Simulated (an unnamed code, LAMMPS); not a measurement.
# Site preference of Al in place of Ti in glassy 79TiO2-21SiO2 (mol %) (99 atoms), part 2 of 3

Aim: make Al in place of Ti at several sites of glassy 79TiO2-21SiO2 (mol %) (99 atoms), relax each, and compare their energies.

unnamed code; Kohn-Sham DFT, LDA, PAW (set soft_1), plane waves.

The cell: 26 Ti, 7 Si and 66 O. The quench rate of 50 K/ps is many orders above laboratory rates. The network of bonds at the start is that of the classical potential that made the cell. Sampling is at Γ alone, for a cell whose shortest periodic width is 11 Å.

So far. Step 2 (Single point at the start): The r.m.s. force at the start is 0.98 eV/Å. Step 3 (Relaxation): The relaxation converged after 20 steps, 6.78 eV below its start, with a largest force component of 0.011 eV/Å.

## Step 5: Al on a site of Ti, site Ti7

The site has 4 bonded neighbours (O4) at 1.82 Å on average, by cutoffs that count no bonds between two metal atoms or like ions. The change is made in the relaxed cell and the atoms are relaxed again, with spin allowed.

input.yaml

```yaml
crystal:
  lattice:
    - [11.37601, 0.0, 0.0]
    - [0.0, 11.37601, 0.0]
    - [0.0, 0.0, 11.37601]
  atoms:
    [... atom lines 1 to 3 left out ...]
    - { symbol: Ti, position: [0.21261, 0.3616, 0.33085] }
    - { symbol: Ti, position: [0.11551, 0.62817, 0.35893] }
    - { symbol: Ti, position: [0.55079, 0.22905, 0.47382] }
    - { symbol: Al, position: [0.29363, 0.79724, 0.39431], spin: 0.6 }
    - { symbol: Ti, position: [0.45178, 0.95341, 0.88857] }
    - { symbol: Ti, position: [0.6928, 0.95307, 0.46588] }
    - { symbol: Ti, position: [0.96687, 0.85379, 0.39942] }
    [... atom lines 11 to 99 left out ...]
magnetization:
  spin_polarized: true
kpoints:
  mp_grid: { grid: [1, 1, 1] }
hamiltonian:
  xc: lda
  pseudopotentials: { kind: paw, paw: { folder: soft_1 }, xc_functional: pbe }
scf:
  occupations: { method: fermi_dirac, width: 0.025 }
  lower_state_search: "off"
output:
  forces: true
  eigenvalues: true
relax:
  f_tol: 0.05
  max_steps: 90
```

On the command line:

```bash
dft run input.yaml --threads 4 --pin off --max-ram 8192MiB --backend cpu --events-out ev --progress --plain --runs-dir out
```

Numbers of over 12 decimals in the logs are rounded to 6 here.

Log:

```text
[...]
Crystal: 99 atoms, lattice volume = 1472.210 Å³
Basis set: ecut = 420 eV, 28671 PW (Γ)
Bands: 464, of which v1, the nominal top of the filled ones, is band 364 counted from 1 (363 counted from 0)
Symmetry: 1 space group operations
[...]
k-points: 1
[...]
Starting moments: Σ|m| = 3 μB on 5 of 99 sites
[...]
SCF iter   1: F=—  HF=-102834.065326 eV  |F-HF|=—  |Δ(HF+E_count)|=         —  Δρ=4.47e-2 (↑3.98e-2 ↓4.47e-2)  dr2=2.62e2  dr2_m=1.57e0  M=1.898 μB ∫|m|=2.501 μB  β_m=0.30  ethr=3.10e-3  ⟨swp⟩=6.0  Hψ=3216  notcnv=0  defer=134
[...]
spin=Collinear: Resta preconditioning applied to the charge; magnetization (m = ρ↑ − ρ↓) channel mixes plain (no charge-response kernel on spin).
SCF iter   2: F=—  HF=-102812.877470 eV  |F-HF|=—  |Δ(HF+E_count)|=    2.12e1  Δρ=3.13e-2 (↑2.62e-2 ↓3.13e-2)  dr2=6.31e1  dr2_m=9.42e-1  M=0.999 μB ∫|m|=1.418 μB  β_m=0.30  ethr=3.10e-3  ⟨swp⟩=3.0  Hψ=1810  notcnv=0  defer=152
SCF iter   3: F=—  HF=-102802.933860 eV  |F-HF|=—  |Δ(HF+E_count)|=    9.94e0  Δρ=1.82e-2 (↑1.66e-2 ↓1.82e-2)  dr2=2.76e1  dr2_m=2.97e-1  M=0.967 μB ∫|m|=1.278 μB  β_m=0.30  ethr=3.10e-3  ⟨swp⟩=2.0  Hψ=1626  notcnv=0  defer=188
[...]
SCF iter   9: F=—  HF=-102794.841237 eV  |F-HF|=—  |Δ(HF+E_count)|=   1.03e-2  Δρ=2.09e-3 (↑1.40e-3 ↓2.09e-3)  dr2=8.11e-2  dr2_m=2.85e-2  M=0.994 μB ∫|m|=1.185 μB  β_m=0.30  ethr=2.76e-5  ⟨swp⟩=2.0  Hψ=1140  notcnv=0  defer=192
[...]
spin-set hold released at iteration 9 (site moments contracting): the magnetisation degrees of freedom join the quasi-Newton model from the next iteration; the mixer history was flushed
SCF iter  10: F=—  HF=-102794.848871 eV  |F-HF|=—  |Δ(HF+E_count)|=   7.63e-3  Δρ=1.29e-3 (↑1.16e-3 ↓1.29e-3)  dr2=6.93e-2  dr2_m=8.40e-3  M=0.989 μB ∫|m|=1.170 μB  β_m=0.35  ethr=1.12e-5  ⟨swp⟩=2.0  Hψ=1165  notcnv=0  defer=192
SCF iter  11: F=—  HF=-102794.859302 eV  |F-HF|=—  |Δ(HF+E_count)|=   1.04e-2  Δρ=2.60e-3 (↑7.64e-4 ↓2.60e-3)  dr2=1.48e-1  dr2_m=2.79e-2  M=0.994 μB ∫|m|=1.183 μB  β_m=0.09  ethr=9.53e-6  ⟨swp⟩=2.0  Hψ=1222  notcnv=0  defer=192  recentre
[...]
SCF iter  20: F=-102794.867984 eV  HF=-102794.867991 eV  |F-HF|=7.09e-6  |Δ(HF+E_count)|=   2.59e-6  Δρ=1.73e-5 (↑7.43e-6 ↓1.73e-5)  dr2=1.16e-5  dr2_m=5.62e-7  M=0.985 μB ∫|m|=1.154 μB  β_m=0.55  ethr=1.68e-9  ⟨swp⟩=2.0  Hψ=2866  notcnv=0
SCF iter  21: F=-102794.867988 eV  HF=-102794.867992 eV  |F-HF|=3.67e-6  |Δ(HF+E_count)|=   4.52e-7  Δρ=1.34e-5 (↑4.55e-6 ↓1.34e-5)  dr2=5.52e-6  dr2_m=4.11e-7  M=0.985 μB ∫|m|=1.154 μB  ethr=1.59e-9  ⟨swp⟩=2.0  Hψ=2653  notcnv=0
SCF 1 converged in 21 iterations: F = -102794.867988 eV  dr2 = 5.52e-6
[...]
relax step   1: F+E_penalty+E_count = -102794.86798784 eV  Δ(F+E_penalty+E_count) = +0.000e0 eV  max|allowed force component| = 7.882e-1 eV/Å  Δτ_max = 0.0000 Å  (21 SCF iters, dr2 threshold 6.25e-5 eV, accepted)
[... from here on, the SCF cycles and remarks between the steps are left out ...]
relax step   2: F+E_penalty+E_count = -102795.00215257 eV  Δ(F+E_penalty+E_count) = -1.342e-1 eV  max|allowed force component| = 6.515e-1 eV/Å  Δτ_max = 0.0332 Å  (10 SCF iters, dr2 threshold 3.88e-5 eV, accepted)
relax step   3: F+E_penalty+E_count = -102795.10549066 eV  Δ(F+E_penalty+E_count) = -1.033e-1 eV  max|allowed force component| = 2.829e-1 eV/Å  Δτ_max = 0.0670 Å  (11 SCF iters, dr2 threshold 2.65e-5 eV, accepted)
relax step   4: F+E_penalty+E_count = -102795.11773388 eV  Δ(F+E_penalty+E_count) = -1.224e-2 eV  max|allowed force component| = 1.127e-1 eV/Å  Δτ_max = 0.0141 Å  (8 SCF iters, dr2 threshold 1.51e-5 eV, accepted)
relax step   5: F+E_penalty+E_count = -102795.13134392 eV  Δ(F+E_penalty+E_count) = -1.361e-2 eV  max|allowed force component| = 1.469e-1 eV/Å  Δτ_max = 0.0345 Å  (14 SCF iters, accepted)
relax step   6: F+E_penalty+E_count = -102795.14336224 eV  Δ(F+E_penalty+E_count) = -1.202e-2 eV  max|allowed force component| = 1.927e-1 eV/Å  Δτ_max = 0.0556 Å  (10 SCF iters, dr2 threshold 3.43e-6 eV, accepted)
relax step   7: F+E_penalty+E_count = -102795.14156101 eV  Δ(F+E_penalty+E_count) = +1.801e-3 eV  max|allowed force component| = 1.668e-1 eV/Å  Δτ_max = 0.0756 Å  (7 SCF iters, dr2 threshold 3.71e-5 eV, rejected (line search))
relax step   8: F+E_penalty+E_count = -102795.15419189 eV  Δ(F+E_penalty+E_count) = -1.083e-2 eV  max|allowed force component| = 7.172e-2 eV/Å  Δτ_max = 0.0336 Å  (11 SCF iters, accepted)
relax step   9: F+E_penalty+E_count = -102795.15453076 eV  Δ(F+E_penalty+E_count) = -3.389e-4 eV  max|allowed force component| = 1.134e-1 eV/Å  Δτ_max = 0.0289 Å  (10 SCF iters, accepted)
relax step  10: F+E_penalty+E_count = -102795.12516996 eV  Δ(F+E_penalty+E_count) = +2.936e-2 eV  max|allowed force component| = 2.676e-1 eV/Å  Δτ_max = 0.0970 Å  (12 SCF iters, rejected (line search))
relax step  11: F+E_penalty+E_count = -102795.15881149 eV  Δ(F+E_penalty+E_count) = -4.281e-3 eV  max|allowed force component| = 4.322e-2 eV/Å  Δτ_max = 0.0242 Å  (11 SCF iters, accepted)
SCF converged after 11 iterations
Magnetization: 0.9995 μB (363.9997 up, 363.0003 down)
Absolute magnetization: 1.1485 μB (∫|ρ↑−ρ↓|, with the PAW one-centre terms)
[...]
Per-site moments (μB) at R_I (Å): [(-0.000403562, 0.739709), (-1.7941921128659293e-6, 0.727654), (-0.00113024, 0.726978), (-0.000196615, 0.727150), (-0.012350, [...]
Free energy (F): -102795.158811 eV
[...]
Internal energy: -102795.158580 eV  (E = F + TS)
E sigma→0 (E₀):  -102795.158696 eV
Entropy (-TS):   -0.000231 eV (-0.002 meV/atom)
Fermi energy:    3.132231 eV
[...]
Σ components = -102795.158811   (vs F -102795.158811, Δ=0.00e0)
--- Forces (eV/Å), atoms counted from 1 ---
  atom   1  Ti    -0.02086275    -0.02274189    -0.02019787
  atom   2  Ti    -0.00811743    -0.01642644     0.00654101
  atom   3  Ti    -0.01499188     0.00210858     0.00325695
  atom   4  Ti     0.00268123     0.00391508     0.00650723
[...]
atom  99  O      0.00259671    -0.02008104     0.01478941
  max |Σ_I F_I| component: 2.17e-4 eV/Å
--- Band table (eV) ---
[...]
--- Relaxed structure (11 steps of the walk, 9 accepted, 0 SCFs on fresh bases) ---
  F+E_penalty+E_count = -102795.15881149 eV   max|allowed force component| = 4.322e-2 eV/Å
  atoms:
    - { symbol: Ti, position: [0.382077, 0.491289, 0.471280] }
    - { symbol: Ti, position: [0.723533, 0.303160, 0.827074] }
    - { symbol: Ti, position: [0.343936, 0.00525961, 0.599778] }
    - { symbol: Ti, position: [0.212444, 0.363730, 0.326606] }
[...]
- { symbol: O, position: [0.497443, 0.484497, 0.144902] }
```

Elapsed: 3.9 min, on 4 threads of Intel Xeon 6975P-C (Granite Rapids), shared host; peak memory 3.5 GiB; 15 min of CPU time.

The relaxation converged after 11 steps, 0.291 eV below its start, with a largest force component of 0.043 eV/Å.

Local excerpt of 10 atoms (numbers count through the whole input) about the Al atom, after relaxation; x, y, z are measured from there.

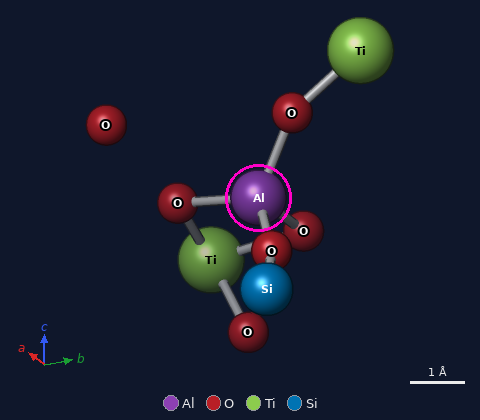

The atoms of the table, within 3.4 Å (arrows a, b, c point along x, y, z); some may hide others; the central atom is ringed.

| atom | x | y | z | distance (Å) | bonds | moment (μB) |
| --- | --- | --- | --- | --- | --- | --- |
| Al7 | 0.00 | 0.00 | 0.00 | 0.00 | 4 | 0.00 |
| O41 | 0.73 | 0.62 | -1.42 | 1.72 | 2 | 0.00 |
| O71 | 0.47 | 0.93 | 1.40 | 1.74 | 2 | 0.04 |
| O64 | -1.81 | 0.08 | -0.07 | 1.81 | 3 | 0.40 |
| O60 | -0.24 | -1.80 | 0.26 | 1.83 | 3 | 0.00 |
| O67 | -1.74 | -1.03 | -1.96 | 2.81 | 2 | 0.27 |
| Ti5 | -2.03 | -1.95 | -0.25 | 2.82 | 6 | -0.01 |
| O47 | 2.18 | -2.14 | 1.06 | 3.23 | 2 | 0.00 |
| Si31 | 1.75 | 1.00 | -2.60 | 3.29 | 4 | 0.00 |
| Ti3 | 0.52 | 2.37 | 2.40 | 3.42 | 4 | 0.00 |

The column of bonds counts only the pairs O-Ti within 2.64 Å, O-Si within 2.08 Å, O-Al within 2.23 Å; other neighbours, such as metal atoms beside each other in a compound, aren't counted, and periodic images can show an atom twice.

The largest move is 0.24 Å, by O67.

## Step 6: Al on a site of Ti, site Ti21

The site has 6 bonded neighbours (O6) at 1.99 Å on average. 

input.yaml, the sections that differ from step 5:

```yaml
crystal:
  lattice:
    - [11.37601, 0.0, 0.0]
    - [0.0, 11.37601, 0.0]
    - [0.0, 0.0, 11.37601]
  atoms:
    [... atom lines 1 to 17 left out ...]
    - { symbol: Ti, position: [0.84152, 0.3362, 0.47567] }
    - { symbol: Ti, position: [0.21595, 0.61103, 0.79275] }
    - { symbol: Ti, position: [0.83819, 0.68224, 0.05331] }
    - { symbol: Al, position: [0.62866, 0.13241, 0.21821], spin: 0.6 }
    - { symbol: Ti, position: [0.81746, 0.98823, 0.99817] }
    - { symbol: Ti, position: [0.00691, 0.69662, 0.62555] }
    - { symbol: Ti, position: [0.84095, 0.27749, 0.11187] }
    [... atom lines 25 to 99 left out ...]
# magnetization, kpoints, hamiltonian, scf, output, relax: as in step 5
```

Log:

```text
[...]
Crystal: 99 atoms, lattice volume = 1472.210 Å³
Basis set: ecut = 420 eV, 28671 PW (Γ)
Bands: 465, of which v1, the nominal top of the filled ones, is band 364 counted from 1 (363 counted from 0)
Symmetry: 1 space group operations
[...]
k-points: 1
[...]
Starting moments: Σ|m| = 4.2 μB on 7 of 99 sites
[...]
SCF iter   1: F=—  HF=-102836.234192 eV  |F-HF|=—  |Δ(HF+E_count)|=         —  Δρ=5.51e-2 (↑5.51e-2 ↓5.32e-2)  dr2=5.15e2  dr2_m=1.19e0  M=0.197 μB ∫|m|=1.510 μB  β_m=0.30  ethr=3.10e-3  ⟨swp⟩=6.0  Hψ=3211  notcnv=0  defer=139
[...]
spin=Collinear: Kerker preconditioning applied to the charge; magnetization (m = ρ↑ − ρ↓) channel mixes plain (no charge-response kernel on spin).
SCF iter   2: F=—  HF=-102821.938065 eV  |F-HF|=—  |Δ(HF+E_count)|=    1.43e1  Δρ=3.64e-2 (↑3.21e-2 ↓3.64e-2)  dr2=9.47e1  dr2_m=8.63e-1  M=0.952 μB ∫|m|=1.689 μB  β_m=0.30  ethr=3.10e-3  ⟨swp⟩=2.5  Hψ=1991  notcnv=0  defer=174
[...]
SCF iter   4: F=—  HF=-102797.790535 eV  |F-HF|=—  |Δ(HF+E_count)|=    7.96e0  Δρ=1.54e-2 (↑1.27e-2 ↓1.54e-2)  dr2=1.48e1  dr2_m=3.44e-1  M=1.000 μB ∫|m|=1.404 μB  β_m=0.30  ethr=3.10e-3  ⟨swp⟩=3.0  Hψ=2550  notcnv=0  defer=194
[...]
SCF iter   8: F=—  HF=-102794.718853 eV  |F-HF|=—  |Δ(HF+E_count)|=   2.27e-1  Δρ=3.38e-3 (↑2.44e-3 ↓3.38e-3)  dr2=6.78e-1  dr2_m=3.64e-2  M=1.000 μB ∫|m|=1.197 μB  β_m=0.30  ethr=3.07e-4  ⟨swp⟩=4.0  Hψ=1084  notcnv=0  defer=194
[...]
SCF iter  10: F=—  HF=-102794.712985 eV  |F-HF|=—  |Δ(HF+E_count)|=   2.55e-2  Δρ=6.93e-3 (↑1.49e-3 ↓6.93e-3)  dr2=1.24e0  dr2_m=1.45e-1  M=0.999 μB ∫|m|=1.187 μB  β_m=0.10  ethr=7.51e-5  ⟨swp⟩=4.0  Hψ=1150  notcnv=0  defer=194  recentre
[...]
SCF iter  19: F=-102794.655857 eV  HF=-102794.655892 eV  |F-HF|=3.45e-5  |Δ(HF+E_count)|=   4.73e-6  Δρ=4.02e-5 (↑1.45e-5 ↓4.02e-5)  dr2=5.31e-5  dr2_m=3.51e-6  M=0.999 μB ∫|m|=1.133 μB  β_m=0.51  ethr=8.60e-9  ⟨swp⟩=12.0  Hψ=4555  notcnv=0
SCF iter  20: F=-102794.655891 eV  HF=-102794.655893 eV  |F-HF|=1.50e-6  |Δ(HF+E_count)|=   8.51e-7  Δρ=1.27e-5 (↑8.40e-6 ↓1.27e-5)  dr2=8.43e-6  dr2_m=3.67e-7  M=0.999 μB ∫|m|=1.133 μB  ethr=7.30e-9  ⟨swp⟩=2.0  Hψ=2508  notcnv=0
SCF 1 converged in 20 iterations: F = -102794.655891 eV  dr2 = 8.43e-6
[...]
relax step   1: F+E_penalty+E_count = -102794.65589139 eV  Δ(F+E_penalty+E_count) = +0.000e0 eV  max|allowed force component| = 7.354e-1 eV/Å  Δτ_max = 0.0000 Å  (20 SCF iters, dr2 threshold 6.25e-5 eV, accepted)
[... from here on, the SCF cycles and remarks between the steps are left out ...]
relax step   2: F+E_penalty+E_count = -102794.74232963 eV  Δ(F+E_penalty+E_count) = -8.644e-2 eV  max|allowed force component| = 4.795e-1 eV/Å  Δτ_max = 0.0455 Å  (10 SCF iters, dr2 threshold 3.38e-5 eV, accepted)
relax step   3: F+E_penalty+E_count = -102794.80407891 eV  Δ(F+E_penalty+E_count) = -6.175e-2 eV  max|allowed force component| = 2.043e-1 eV/Å  Δτ_max = 0.0714 Å  (11 SCF iters, dr2 threshold 1.44e-5 eV, accepted)
relax step   4: F+E_penalty+E_count = -102794.83300516 eV  Δ(F+E_penalty+E_count) = -2.893e-2 eV  max|allowed force component| = 3.424e-1 eV/Å  Δτ_max = 0.2000 Å  (12 SCF iters, dr2 threshold 7.57e-6 eV, accepted)
relax step   5: F+E_penalty+E_count = -102794.86641135 eV  Δ(F+E_penalty+E_count) = -3.341e-2 eV  max|allowed force component| = 1.467e-1 eV/Å  Δτ_max = 0.0398 Å  (9 SCF iters, dr2 threshold 2.13e-5 eV, accepted)
relax step   6: F+E_penalty+E_count = -102794.76048934 eV  Δ(F+E_penalty+E_count) = +1.059e-1 eV  max|allowed force component| = 8.604e-1 eV/Å  Δτ_max = 0.1917 Å  (12 SCF iters, dr2 threshold 3.95e-6 eV, rejected (line search))
relax step   7: F+E_penalty+E_count = -102794.88951153 eV  Δ(F+E_penalty+E_count) = -2.310e-2 eV  max|allowed force component| = 1.144e-1 eV/Å  Δτ_max = 0.0518 Å  (15 SCF iters, accepted)
relax step   8: F+E_penalty+E_count = -102794.89172417 eV  Δ(F+E_penalty+E_count) = -2.213e-3 eV  max|allowed force component| = 9.573e-2 eV/Å  Δτ_max = 0.0364 Å  (11 SCF iters, accepted)
relax step   9: F+E_penalty+E_count = -102794.89574802 eV  Δ(F+E_penalty+E_count) = -4.024e-3 eV  max|allowed force component| = 6.424e-2 eV/Å  Δτ_max = 0.0259 Å  (8 SCF iters, dr2 threshold 5.58e-6 eV, accepted)
relax step  10: F+E_penalty+E_count = -102794.89688154 eV  Δ(F+E_penalty+E_count) = -1.134e-3 eV  max|allowed force component| = 5.097e-2 eV/Å  Δτ_max = 0.0106 Å  (10 SCF iters, accepted)
relax step  11: F+E_penalty+E_count = -102794.89782461 eV  Δ(F+E_penalty+E_count) = -9.431e-4 eV  max|allowed force component| = 3.352e-2 eV/Å  Δτ_max = 0.0148 Å  (10 SCF iters, accepted)
SCF converged after 10 iterations
Magnetization: 0.9999 μB (363.9999 up, 363.0001 down)
Absolute magnetization: 1.1382 μB (∫|ρ↑−ρ↓|, with the PAW one-centre terms)
[...]
Per-site moments (μB) at R_I (Å): [(-5.497252012106768e-5, 0.719038), (0.000293045, 0.735622), (0.000177278, 0.738096), (2.518215357408418e-6, 0.721823), (-6.63589725446424e-5, 0.777812), [...]
Free energy (F): -102794.897825 eV
[...]
Internal energy: -102794.897198 eV  (E = F + TS)
E sigma→0 (E₀):  -102794.897512 eV
Entropy (-TS):   -0.000626 eV (-0.006 meV/atom)
Fermi energy:    3.213394 eV
[...]
Σ components = -102794.897825   (vs F -102794.897825, Δ=0.00e0)
--- Forces (eV/Å), atoms counted from 1 ---
  atom   1  Ti     0.00433548     0.00672300     0.00777231
  atom   2  Ti     0.00275877    -0.00037868    -0.00658341
  atom   3  Ti     0.00364589     0.00260858     0.00387829
  atom   4  Ti    -0.00978652    -0.00294614    -0.00113619
[...]
atom  99  O      0.00029176    -0.00391568    -0.00047064
  max |Σ_I F_I| component: 1.59e-4 eV/Å
--- Band table (eV) ---
[...]
--- Relaxed structure (11 steps of the walk, 10 accepted, 0 SCFs on fresh bases) ---
  F+E_penalty+E_count = -102794.89782461 eV   max|allowed force component| = 3.352e-2 eV/Å
  atoms:
    - { symbol: Ti, position: [0.387052, 0.482581, 0.476360] }
    - { symbol: Ti, position: [0.727610, 0.299703, 0.833351] }
    - { symbol: Ti, position: [0.342817, 0.013923, 0.606649] }
    - { symbol: Ti, position: [0.212532, 0.360631, 0.332118] }
[...]
- { symbol: O, position: [0.491071, 0.482952, 0.140679] }
```

Elapsed: 3.9 min, on 4 threads; peak memory 3.5 GiB.

The relaxation converged after 11 steps, 0.242 eV below its start, with a largest force component of 0.034 eV/Å.

## Step 7: Al on a site of Ti, site Ti12

The site has 4 bonded neighbours (O4) at 1.79 Å on average. 

Input and log are left out; they have the form of those shown for this kind of step.

Elapsed: 5.8 min, on 4 threads of Intel Xeon 6975P-C (Granite Rapids), shared host; peak memory 3.5 GiB.

The relaxation converged after 16 steps, 0.436 eV below its start, with a largest force component of 0.016 eV/Å.

## Step 8: Al on a site of Ti, site Ti23

The site has 4 bonded neighbours (O4) at 1.80 Å on average. 

Input and log are left out; they have the form of those shown for this kind of step.

Elapsed: 4.7 min, on 4 threads of Intel Xeon 6975P-C (Granite Rapids), shared host; peak memory 3.5 GiB; 19 min of CPU time.

The relaxation converged after 11 steps, 0.373 eV below its start, with a largest force component of 0.047 eV/Å.

A closer look about the Al atom, after relaxation: 12 atoms, nearest first, numbered in the order of the input, with positions taken from that point.

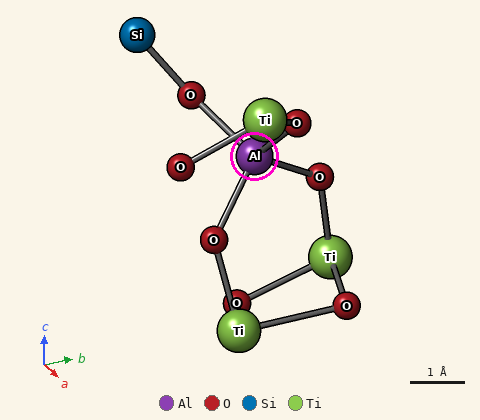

The atoms of the table, within 3.3 Å (arrows a, b, c point along x, y, z); some may hide others; the central atom is ringed.

| atom | x | y | z | distance (Å) | bonds | moment (μB) |
| --- | --- | --- | --- | --- | --- | --- |
| Al23 | 0.00 | 0.00 | 0.00 | 0.00 | 4 | 0.00 |
| O51 | -1.37 | -0.68 | 0.79 | 1.72 | 2 | 0.00 |
| O69 | 1.29 | 0.27 | 1.15 | 1.75 | 2 | 0.00 |
| O58 | -0.38 | 1.51 | -0.83 | 1.77 | 2 | 0.09 |
| O35 | 0.65 | -1.10 | -1.24 | 1.78 | 2 | 0.00 |
| Si32 | -1.78 | -1.61 | 2.00 | 3.13 | 4 | 0.00 |
| Ti19 | 2.38 | -0.88 | 1.86 | 3.14 | 4 | 0.00 |
| Ti10 | -0.50 | 1.80 | -2.56 | 3.16 | 5 | -0.01 |
| Ti5 | 1.18 | -0.81 | -2.91 | 3.25 | 6 | -0.01 |
| O64 | 1.45 | 1.25 | -2.65 | 3.27 | 3 | 0.21 |
| O62 | 2.01 | -2.42 | 1.01 | 3.30 | 2 | 0.00 |
| O42 | -0.67 | -0.01 | -3.26 | 3.33 | 3 | 0.00 |

The column of bonds counts only the pairs O-Ti within 2.64 Å, O-Si within 2.02 Å, O-Al within 2.19 Å; other neighbours, such as metal atoms beside each other in a compound, aren't counted, and periodic images can show an atom twice.

The largest move is 0.18 Å, by O67.

(Continued in part 3 of 3.)

[Logs are printed without paths, hosts, clocks, repeated set-up lines and the standing remarks that a program may print on its own settings, such as how far it seeks lower states.]

[Hosts, paths, dates, database ids (printed as entryN), source tags and the programs' standing remarks are cut or masked in the printed files.]
